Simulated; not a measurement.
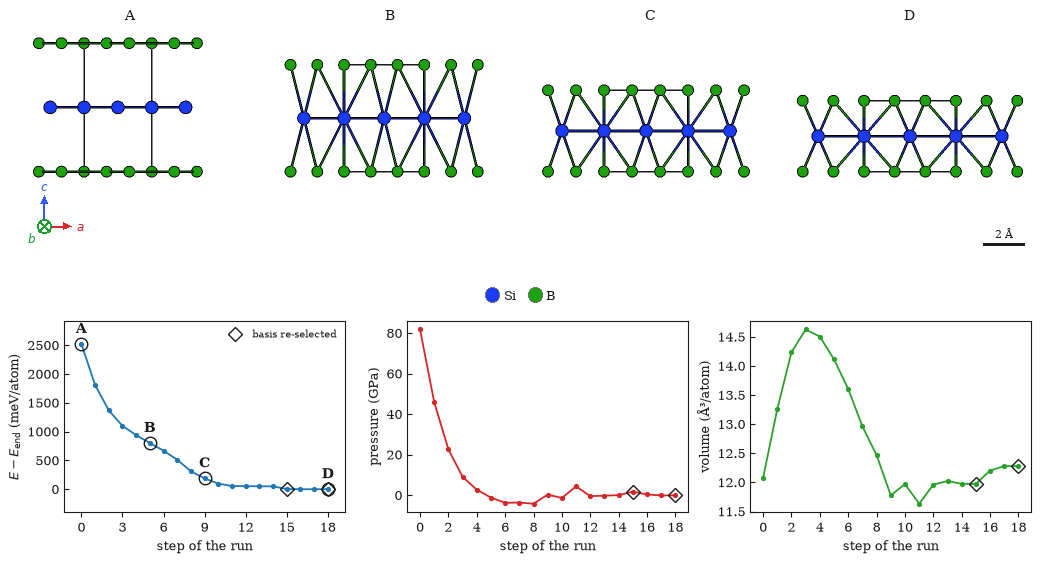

Frames of a relaxation of a crystal of Si₄B₃ (a generated structure, set up in P6/mmm) (coarse preliminary run), marked on the history of the run. Style: ball-and-stick. Shown: the cell of the calculation, along the b axis.

Method: DFT PBE, scalar-relativistic, plane waves, PAW.

The input:
```yaml
crystal:
  lattice:
    - [3.90210332, 0.0, 0.0]
    - [-1.95105166, 3.37932061, 0.0]
    - [0.0, 0.0, 6.41159617]
  atoms:
    - { symbol: Si, position: [0.5, 0.0, 0.5] }
    - { symbol: Si, position: [0.0, 0.5, 0.5] }
    - { symbol: Si, position: [0.5, 0.5, 0.5] }
    - { symbol: Si, position: [0.0, 0.0, 0.5] }
    - { symbol: B, position: [0.33333333, 0.66666667, 0.0] }
    - { symbol: B, position: [0.66666667, 0.33333333, 0.0] }
    - { symbol: B, position: [0.0, 0.0, 0.0] }
basis:
  ecutwfc: 420
kpoints:
  mp_grid: { grid: [6, 6, 4] }
hamiltonian:
  xc: pbe
scf:
  occupations: { method: gaussian, width: 0.1 }
  lower_state_search: "off"
output:
  forces: true
  stress: true
  eigenvalues: true
relax:
  adjacent_minimum: "off"
  f_tol: 0.04
  max_steps: 70
  cell: { stress_tol: 0.4 }
```

Launched with:
```bash
dft run input.yaml --threads 1 --pin off --max-ram 2560MiB --backend cpu --events-out ev --progress --plain --runs-dir out
```

What happens along the run?

The energy falls by 2522 meV per atom in 16 accepted moves (18 points after the start). All forces vanish by symmetry, so only the cell relaxes. The pressure goes from 81.81 to −0.08 GPa. At 2 points the geometry stayed and the basis and grid were re-selected for the new cell (energy shift of 47.0 meV per atom at most each time). The atoms keep their places relative to the cell (all moves are under 0.005 Å). The drawn cell changes as follows: a = b 3.902 → 5.296 Å (+35.7 %), c 6.412 → 3.539 Å (−44.8 %); the volume changes by +1.7 %. Near-neighbour distances that change, for instance: Si4–B7 3.206 → 1.769 Å, Si1–B5 3.398 → 2.338 Å, B5–B6 2.253 → 3.058 Å, Si1–Si2 1.951 → 2.648 Å. New bonds form, among them: Si1–B5 (3.40 → 2.34 Å), Si1–B6 (3.40 → 2.34 Å), Si2–B5 (3.40 → 2.34 Å), Si2–B6 (3.40 → 2.34 Å). The space group stays P6/mmm (No. 191). The run took 35 s on 1 thread of AMD EPYC 7B13 (Zen 3), with other jobs on the host, peak memory 0.41 GiB. From step 0 to 5: volume +16.8 %, energy −1720 meV per atom. From step 5 to 9: volume −16.5 %, energy −614 meV per atom. From step 9 to 18: volume +4.3 %, energy −188 meV per atom.
